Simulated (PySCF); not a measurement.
## Geometry relaxation of CHFNSi (part 1 of 2)

CHFNSi, multiplicity 2, SMILES N#C[SiH]F, computed with HF/pcseg-1, UHF (PySCF 2.14.0).

The atoms were displaced at random from an optimised geometry. Figures and captions count atoms from 1; the log counts them from 0 in places.

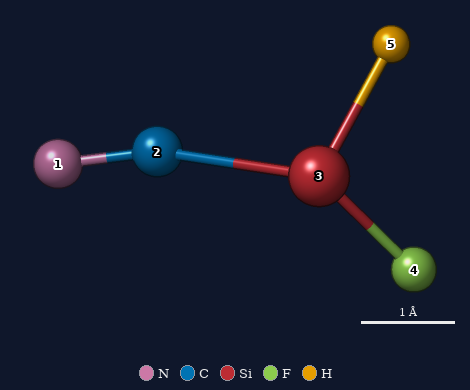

The structure as given in the input (ball-and-stick view, seen at a tilt; atoms are numbered from 1 in the order of the input).

### Input (calc.py)
```python
# N#C[SiH]F
from pyscf import gto, scf
from pyscf.geomopt.geometric_solver import kernel as optimise

mol = gto.M(
    atom='''
N      1.448870    -1.181080     1.500186
C      0.753929    -0.530718     0.944225
Si    -0.178597     0.192439    -0.769390
F     -1.618173    -0.263560    -1.050263
H     -0.415612     1.778784    -0.367903
''',
    verbose=3,
    spin=1,
    cart=True,
    max_memory=1860,
    basis='pcseg-1',
)

mf = scf.UHF(mol)
mf = mf.density_fit(auxbasis='def2-universal-jkfit')
mf.init_guess = 'mod_huckel'
mf.max_cycle = 100
converged, mol_eq = optimise(mf, maxsteps=100, convergence_set='TURBOMOLE')
print('converged:', converged)
print(mol_eq.tostring())

mf.reset(mol_eq)
mol = mol_eq
mf.kernel()
energy = mf.e_tot
print('Final energy', energy)
```

Launched with:
```bash
OMP_NUM_THREADS=1 python calc.py
```

### The program's output
```
#|     Arguments passed to driver run_optimizer():      |#
convergence_set           TURBOMOLE
customengine              <pyscf.geomopt.geometric_solver.PySCFEngine object>
maxiter                   100
----------------------------------------------------------
Custom engine selected.
Bonds will be generated from interatomic distances less than 1.20 times sum of covalent radii
15 internal coordinates being used (instead of 15 Cartesians)
Internal coordinate system (atoms numbered from 1):
Distance 1-2
Distance 2-3
Distance 3-4
Distance 3-5
Angle 1-2-3
Angle 2-3-4
Angle 2-3-5
Angle 4-3-5
Dihedral 1-2-3-4
Dihedral 1-2-3-5
Translation-X 1-5
Translation-Y 1-5
Translation-Z 1-5
Rotation-A 1-5
Rotation-B 1-5
Rotation-C 1-5
<class 'geometric.internal.Distance'> : 4
<class 'geometric.internal.Angle'> : 4
<class 'geometric.internal.Dihedral'> : 2
<class 'geometric.internal.TranslationX'> : 1
<class 'geometric.internal.TranslationY'> : 1
<class 'geometric.internal.TranslationZ'> : 1
<class 'geometric.internal.RotationA'> : 1
<class 'geometric.internal.RotationB'> : 1
<class 'geometric.internal.RotationC'> : 1
> ===== Optimization Info: ====
> Job type: Energy minimization
> Maximum number of optimization cycles: 100
> Initial / maximum trust radius (Angstrom): 0.100 / 0.300
> Convergence Criteria:
> Will converge when all 5 criteria are reached:
>  |Delta-E| < 1.00e-06
>  RMS-Grad  < 5.00e-04
>  Max-Grad  < 1.00e-03
>  RMS-Disp  < 5.00e-04
>  Max-Disp  < 1.00e-03
> === End Optimization Info ===

Geometry optimization cycle 1
Cartesian coordinates (Angstrom)
 Atom        New coordinates             dX        dY        dZ
   N   1.448870  -1.181080   1.500186    0.000000  0.000000  0.000000
   C   0.753929  -0.530718   0.944225    0.000000  0.000000  0.000000
  Si  -0.178597   0.192439  -0.769390    0.000000  0.000000  0.000000
   F  -1.618173  -0.263560  -1.050263    0.000000  0.000000  0.000000
   H  -0.415612   1.778784  -0.367903    0.000000  0.000000  0.000000

WARN: Mole.unit (angstrom) is changed to Bohr

WARN: HOMO -0.0828097069025926 >= LUMO -0.0828097069025926

converged SCF energy = -481.173662004881  <S^2> = 0.75833718  2S+1 = 2.0083199
--------------- DFUHF_Scanner gradients ---------------
         x                y                z
0 N    -0.0702162180     0.0608531322    -0.0660016243
1 C     0.0959671240    -0.0669201216     0.1128441486
2 Si    -0.0594596242    -0.0697455419    -0.0692575300
3 F     0.0480256370     0.0301270717     0.0055291892
4 H    -0.0143169188     0.0456854596     0.0168858165
----------------------------------------------
cycle 1: E = -481.173662005  dE = -481.174  norm(grad) = 0.241723
Step    0 : Gradient = 1.081e-01/1.625e-01 (rms/max) Energy = -481.1736620049
Hessian Eigenvalues: 2.30000e-02 5.00000e-02 5.00000e-02 ... 2.50000e-01 6.58993e-01 1.74447e+00

Geometry optimization cycle 2
Cartesian coordinates (Angstrom)
 Atom        New coordinates             dX        dY        dZ
   N   1.389260  -1.162762   1.456521   -0.059610  0.018318 -0.043665
   C   0.692513  -0.497896   0.854695   -0.061416  0.032822 -0.089530
  Si  -0.158252   0.277284  -0.689285    0.020345  0.084845  0.080105
   F  -1.572859  -0.347381  -0.997130    0.045314 -0.083821  0.053133
   H  -0.360245   1.726620  -0.367946    0.055367 -0.052164 -0.000043
converged SCF energy = -481.207755454192  <S^2> = 0.77341808  2S+1 = 2.0232826
--------------- DFUHF_Scanner gradients ---------------
         x                y                z
0 N    -0.0031585624    -0.0000259262    -0.0107722214
1 C     0.0150283492    -0.0013156791     0.0322176067
2 Si    -0.0259924115    -0.0219065317    -0.0255299625
3 F     0.0168539609     0.0129746130    -0.0003675268
4 H    -0.0027313362     0.0102735240     0.0044521041
----------------------------------------------
cycle 2: E = -481.207755454  dE = -0.0340934  norm(grad) = 0.061516
Step    1 : Displace = 1.004e-01/1.184e-01 (rms/max) Trust = 1.000e-01 (=) Grad = 2.751e-02/4.251e-02 (rms/max) E (change) = -481.2077554542 (-3.409e-02) Quality = 1.096
Hessian Eigenvalues: 2.29993e-02 5.00000e-02 5.00000e-02 ... 2.48668e-01 6.27805e-01 1.75642e+00

Geometry optimization cycle 3
Cartesian coordinates (Angstrom)
 Atom        New coordinates             dX        dY        dZ
   N   1.308159  -1.134842   1.431174   -0.081101  0.027920 -0.025346
   C   0.656224  -0.485595   0.756256   -0.036290  0.012301 -0.098439
  Si  -0.115311   0.315666  -0.661372    0.042941  0.038382  0.027913
   F  -1.520933  -0.409078  -0.917261    0.051926 -0.061697  0.079869
   H  -0.337721   1.709713  -0.351942    0.022524 -0.016906  0.016004
converged SCF energy = -481.211442063337  <S^2> = 0.78842389  2S+1 = 2.0380617
--------------- DFUHF_Scanner gradients ---------------
         x                y                z
0 N     0.0052798669    -0.0068621920    -0.0005651072
1 C    -0.0179094331     0.0214608151    -0.0163525208
2 Si     0.0073141544    -0.0066170614     0.0163496799
3 F     0.0038687242     0.0022483187     0.0011284874
4 H     0.0014466876    -0.0102298805    -0.0005605392
----------------------------------------------
cycle 3: E = -481.211442063  dE = -0.00368661  norm(grad) = 0.0402114
Step    2 : Displace = 8.623e-02/1.130e-01 (rms/max) Trust = 1.414e-01 (+) Grad = 1.798e-02/3.238e-02 (rms/max) E (change) = -481.2114420633 (-3.687e-03) Quality = 0.640
Hessian Eigenvalues: 2.28675e-02 5.00000e-02 5.00000e-02 ... 2.71322e-01 6.12593e-01 1.76374e+00

Geometry optimization cycle 4
Cartesian coordinates (Angstrom)
 Atom        New coordinates             dX        dY        dZ
   N   1.326741  -1.155168   1.461262    0.018582 -0.020326  0.030088
   C   0.682869  -0.517127   0.769310    0.026646 -0.031532  0.013054
  Si  -0.133590   0.332442  -0.668439   -0.018279  0.016775 -0.007067
   F  -1.532082  -0.414091  -0.929668   -0.011149 -0.005013 -0.012407
   H  -0.353522   1.749809  -0.375610   -0.015801  0.040096 -0.023668
converged SCF energy = -481.2133168178  <S^2> = 0.77625178  2S+1 = 2.0260817
--------------- DFUHF_Scanner gradients ---------------
         x                y                z
0 N     0.0059368070    -0.0071646070     0.0017357572
1 C    -0.0056789085     0.0077364013     0.0002223383
2 Si    -0.0017677422     0.0012196493     0.0008160904
3 F     0.0005058661    -0.0006706244    -0.0011156315
4 H     0.0010039776    -0.0011208193    -0.0016585544
----------------------------------------------
cycle 4: E = -481.213316818  dE = -0.00187475  norm(grad) = 0.0139279
Step    3 : Displace = 3.720e-02/4.891e-02 (rms/max) Trust = 1.414e-01 (=) Grad = 6.229e-03/9.600e-03 (rms/max) E (change) = -481.2133168178 (-1.875e-03) Quality = 0.991
Hessian Eigenvalues: 2.26846e-02 5.00000e-02 5.00000e-02 ... 2.66326e-01 6.16514e-01 1.75267e+00

Geometry optimization cycle 5
Cartesian coordinates (Angstrom)
 Atom        New coordinates             dX        dY        dZ
   N   1.311257  -1.140899   1.478509   -0.015485  0.014269  0.017246
   C   0.693834  -0.526231   0.745525    0.010964 -0.009104 -0.023785
  Si  -0.124769   0.330156  -0.690986    0.008822 -0.002286 -0.022547
   F  -1.534875  -0.411440  -0.917028   -0.002792  0.002651  0.012640
   H  -0.355030   1.744280  -0.359165   -0.001509 -0.005529  0.016446
converged SCF energy = -481.213824561622  <S^2> = 0.7705182  2S+1 = 2.020414
--------------- DFUHF_Scanner gradients ---------------
         x                y                z
0 N     0.0036885635    -0.0048737438     0.0009736738
1 C    -0.0038588749     0.0050756598     0.0016193687
2 Si     0.0017424976    -0.0003180572    -0.0027638464
3 F    -0.0011518843    -0.0008553760     0.0000878350
4 H    -0.0004203019     0.0009715172     0.0000829689
----------------------------------------------
cycle 5: E = -481.213824562  dE = -0.000507744  norm(grad) = 0.00977509
Step    4 : Displace = 2.267e-02/2.821e-02 (rms/max) Trust = 2.000e-01 (+) Grad = 4.372e-03/6.578e-03 (rms/max) E (change) = -481.2138245616 (-5.077e-04) Quality = 1.450
Hessian Eigenvalues: 2.10870e-02 5.00000e-02 5.00000e-02 ... 2.67721e-01 6.16519e-01 1.67998e+00

Geometry optimization cycle 6
Cartesian coordinates (Angstrom)
 Atom        New coordinates             dX        dY        dZ
   N   1.286497  -1.117750   1.501797   -0.024760  0.023149  0.023288
   C   0.715856  -0.542548   0.707022    0.022022 -0.016318 -0.038503
  Si  -0.123232   0.331969  -0.704327    0.001537  0.001813 -0.013341
   F  -1.537980  -0.412961  -0.907742   -0.003106 -0.001521  0.009285
   H  -0.350724   1.737156  -0.339894    0.004306 -0.007124  0.019270
converged SCF energy = -481.214207011626  <S^2> = 0.7644897  2S+1 = 2.0144376
--------------- DFUHF_Scanner gradients ---------------
         x                y                z
0 N    -0.0016401971     0.0002953038    -0.0023007934
1 C     0.0016539019    -0.0005189365     0.0031399507
2 Si     0.0029773823     0.0014156418    -0.0010632210
3 F    -0.0025550336    -0.0016593737     0.0002220166
4 H    -0.0004360535     0.0004673645     0.0000020471
----------------------------------------------
cycle 6: E = -481.214207012  dE = -0.00038245  norm(grad) = 0.00653253
Step    5 : Displace = 3.047e-02/4.797e-02 (rms/max) Trust = 2.828e-01 (+) Grad = 2.921e-03/3.587e-03 (rms/max) E (change) = -481.2142070116 (-3.825e-04) Quality = 1.122
Hessian Eigenvalues: 2.03588e-02 5.00000e-02 5.00000e-02 ... 2.66527e-01 6.11603e-01 1.74445e+00

Geometry optimization cycle 7
Cartesian coordinates (Angstrom)
 Atom        New coordinates             dX        dY        dZ
   N   1.284754  -1.110355   1.506547   -0.001743  0.007395  0.004750
   C   0.720196  -0.544266   0.700603    0.004340 -0.001717 -0.006419
  Si  -0.126236   0.328236  -0.705421   -0.003004 -0.003733 -0.001094
   F  -1.541408  -0.409640  -0.911805   -0.003428  0.003321 -0.004063
   H  -0.346889   1.731890  -0.333069    0.003835 -0.005266  0.006826
converged SCF energy = -481.214248079039  <S^2> = 0.7642984  2S+1 = 2.0142476
--------------- DFUHF_Scanner gradients ---------------
         x                y                z
0 N    -0.0015065810     0.0000063378    -0.0013874008
1 C     0.0017403649     0.0003549959     0.0015354373
2 Si     0.0013066230     0.0000897342    -0.0002558667
3 F    -0.0012956102    -0.0007135103     0.0000230679
4 H    -0.0002447966     0.0002624425     0.0000847623
----------------------------------------------
cycle 7: E = -481.214248079  dE = -4.10674e-05  norm(grad) = 0.00371647
Step    6 : Displace = 7.688e-03/9.417e-03 (rms/max) Trust = 3.000e-01 (+) Grad = 1.662e-03/2.348e-03 (rms/max) E (change) = -481.2142480790 (-4.107e-05) Quality = 1.311
Hessian Eigenvalues: 1.93119e-02 5.00000e-02 5.00000e-02 ... 2.59755e-01 5.42554e-01 1.64715e+00

Geometry optimization cycle 8
Cartesian coordinates (Angstrom)
 Atom        New coordinates             dX        dY        dZ
   N   1.285676  -1.108088   1.507930    0.000921  0.002266  0.001383
   C   0.721057  -0.544445   0.699510    0.000861 -0.000180 -0.001093
  Si  -0.128611   0.326800  -0.705052   -0.002375 -0.001435  0.000369
   F  -1.542676  -0.407950  -0.914534   -0.001267  0.001690 -0.002729
   H  -0.345029   1.729549  -0.330999    0.001860 -0.002341  0.002070
converged SCF energy = -481.214255622466  <S^2> = 0.7645164  2S+1 = 2.0144641
--------------- DFUHF_Scanner gradients ---------------
         x                y                z
0 N    -0.0007931722    -0.0007560546    -0.0001775685
1 C     0.0012293938     0.0012941814     0.0002063802
2 Si    -0.0002123349    -0.0003370167     0.0000251260
3 F    -0.0001913614    -0.0000736591    -0.0000529457
4 H    -0.0000325254    -0.0001274511    -0.0000009920
----------------------------------------------
cycle 8: E = -481.214255622  dE = -7.54343e-06  norm(grad) = 0.00216394
Step    7 : Displace = 2.926e-03/3.602e-03 (rms/max) Trust = 3.000e-01 (=) Grad = 9.677e-04/1.797e-03 (rms/max) E (change) = -481.2142556225 (-7.543e-06) Quality = 1.078
Hessian Eigenvalues: 1.71428e-02 5.00000e-02 5.00000e-02 ... 2.58306e-01 5.11481e-01 1.62984e+00

Geometry optimization cycle 9
Cartesian coordinates (Angstrom)
 Atom        New coordinates             dX        dY        dZ
   N   1.285949  -1.108155   1.507805    0.000273 -0.000067 -0.000125
   C   0.720767  -0.544513   0.699643   -0.000289 -0.000068  0.000133
  Si  -0.128964   0.326680  -0.704817   -0.000353 -0.000120  0.000236
   F  -1.542500  -0.408193  -0.914683    0.000176 -0.000243 -0.000150
   H  -0.344835   1.730046  -0.331093    0.000194  0.000498 -0.000094
converged SCF energy = -481.214256363645  <S^2> = 0.76454082  2S+1 = 2.0144883
--------------- DFUHF_Scanner gradients ---------------
         x                y                z
0 N    -0.0006519784    -0.0008848101     0.0000045850
1 C     0.0010810037     0.0014262500    -0.0000046721
2 Si    -0.0004407798    -0.0005978011     0.0000214255
3 F     0.0000312315     0.0000032518    -0.0000453125
4 H    -0.0000194770     0.0000531095     0.0000239741
----------------------------------------------
cycle 9: E = -481.214256364  dE = -7.41179e-07  norm(grad) = 0.00222928
Step    8 : Displace = 3.999e-04/5.545e-04 (rms/max) Trust = 3.000e-01 (=) Grad = 9.970e-04/1.790e-03 (rms/max) E (change) = -481.2142563636 (-7.412e-07) Quality = 1.525
Hessian Eigenvalues: 5.02847e-03 4.99999e-02 5.00000e-02 ... 2.68593e-01 5.84329e-01 1.76213e+00

Geometry optimization cycle 10
Cartesian coordinates (Angstrom)
 Atom        New coordinates             dX        dY        dZ
   N   1.286545  -1.108190   1.507600    0.000597 -0.000035 -0.000205
   C   0.720069  -0.544734   0.700043   -0.000698 -0.000221  0.000401
  Si  -0.129488   0.326734  -0.704744   -0.000524  0.000054  0.000073
   F  -1.542106  -0.408302  -0.914753    0.000394 -0.000110 -0.000069
   H  -0.344604   1.730358  -0.331292    0.000231  0.000311 -0.000199
converged SCF energy = -481.214258125435  <S^2> = 0.76458663  2S+1 = 2.0145338
--------------- DFUHF_Scanner gradients ---------------
         x                y                z
0 N    -0.0004542521    -0.0010376907     0.0002202918
1 C     0.0009003265     0.0015008549    -0.0001308189
2 Si    -0.0009436698    -0.0007233398    -0.0001294468
3 F     0.0004781241     0.0001724113     0.0000210201
4 H     0.0000194713     0.0000877642     0.0000189538
----------------------------------------------
cycle 10: E = -481.214258125  dE = -1.76179e-06  norm(grad) = 0.00247177
Step    9 : Displace = 5.897e-04/8.498e-04 (rms/max) Trust = 3.000e-01 (=) Grad = 1.105e-03/1.755e-03 (rms/max) E (change) = -481.2142581254 (-1.762e-06) Quality = 1.569
Hessian Eigenvalues: 1.44807e-03 5.00000e-02 5.00000e-02 ... 2.69476e-01 7.85373e-01 1.90878e+00

Geometry optimization cycle 11
Cartesian coordinates (Angstrom)
 Atom        New coordinates             dX        dY        dZ
   N   1.287796  -1.107980   1.507126    0.001250  0.000210 -0.000474
   C   0.718478  -0.545450   0.700770   -0.001591 -0.000716  0.000727
  Si  -0.130079   0.326710  -0.704502   -0.000590 -0.000024  0.000242
   F  -1.541576  -0.408462  -0.914880    0.000529 -0.000160 -0.000127
   H  -0.344202   1.731048  -0.331659    0.000402  0.000690 -0.000367
converged SCF energy = -481.214262037094  <S^2> = 0.76475658  2S+1 = 2.0147025
--------------- DFUHF_Scanner gradients ---------------
         x                y                z
0 N    -0.0002436873    -0.0011279010     0.0003675921
1 C     0.0006471849     0.0014779488    -0.0001996139
2 Si    -0.0014960398    -0.0009677591    -0.0003244059
3 F     0.0010451267     0.0003668904     0.0001251947
4 H     0.0000474155     0.0002508210     0.0000312330
```

Time and hardware: the PySCF run behind this (5 atoms in its input) took 23 s of wall time on one thread of Arm Neoverse V2. The host was shared with other jobs, which can slow a run.
